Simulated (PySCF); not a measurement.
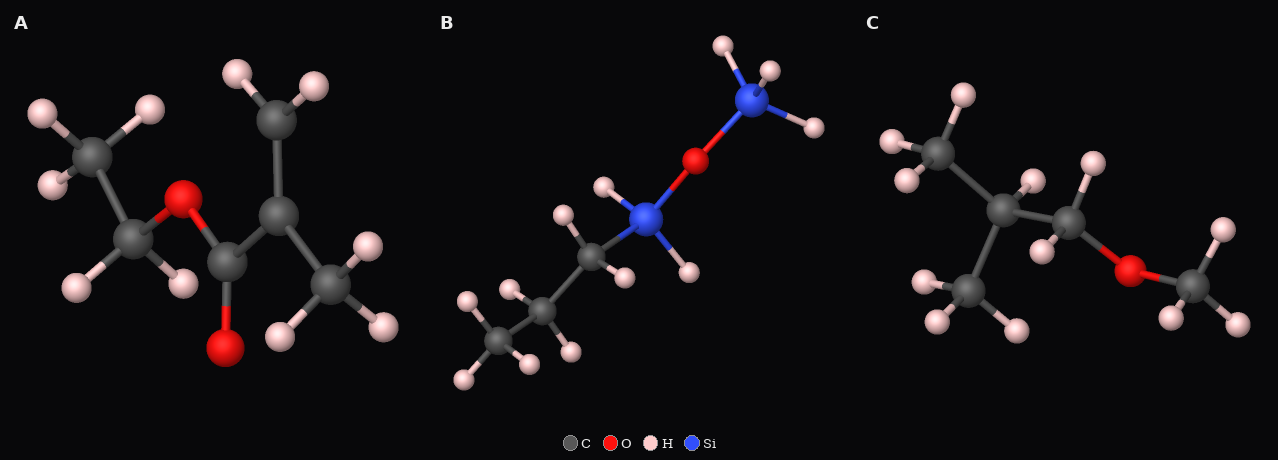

Source: calculation with PySCF.

Question: Which panel belongs to which SMILES?
(1) CCC[SiH2]O[SiH3]
(2) COCC(C)C
(3) C=C(C)C(=O)OCC

Answer: A is (3), B is (1), C is (2).

Time and hardware: 3 timed runs behind this (inputs of 18 atoms) took 70 s to 1.7 min of wall time each, on one thread of Arm Neoverse V1 or Arm Neoverse V2. The hosts were shared, so the times are rough.
